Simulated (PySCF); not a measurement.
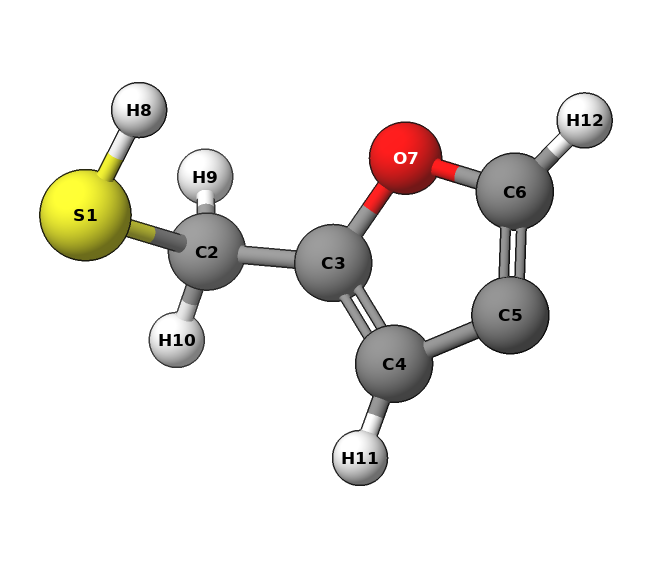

State: neutral, doublet. Computed geometry: GFN2-xTB optimisation. No frequency run is at hand to confirm it as a minimum. Method: UKS B3LYP, pcH-1 on C H O S, non-relativistic (PySCF 2.14.0). Fermi-contact and spin-dipolar terms alone, no spin-orbit part.

Which nucleus has the largest dipolar (anisotropic) hyperfine coupling?

13C at C5: principal values −76.9, −60.3, 137.2 MHz.

List the isotropic and dipolar parts for the nuclei with the largest dipolar parts, one of each equivalent set.

```json
{"atom": "C5", "isotope": "13C", "a_iso (MHz)": "519.9", "dipolar part (MHz)": "−76.9, −60.3, 137.2"}
{"atom": "O7", "isotope": "17O", "a_iso (MHz)": "−11.9", "dipolar part (MHz)": "−19.3, 7.7, 11.6"}
{"atom": "C6", "isotope": "13C", "a_iso (MHz)": "76.7", "dipolar part (MHz)": "−17.2, −0.5, 17.7"}
{"atom": "C4", "isotope": "13C", "a_iso (MHz)": "31.3", "dipolar part (MHz)": "−10.9, −3.5, 14.3"}
{"atom": "H11", "isotope": "1H", "a_iso (MHz)": "20.3", "dipolar part (MHz)": "−6.4, −5.3, 11.6"}
{"atom": "H12", "isotope": "1H", "a_iso (MHz)": "9.1", "dipolar part (MHz)": "−5.8, −4.1, 10.0"}
{"atom": "C3", "isotope": "13C", "a_iso (MHz)": "51.6", "dipolar part (MHz)": "−4.3, −1.4, 5.7"}
{"atom": "H10", "isotope": "1H", "a_iso (MHz)": "2.2", "dipolar part (MHz)": "−1.4, −1.1, 2.5"}
```

Cost: the PySCF run behind this (12 atoms in its input) took 46 s of wall time on one thread of Arm Neoverse V2, with a peak memory of 0.91 GiB. The host was shared with other jobs.
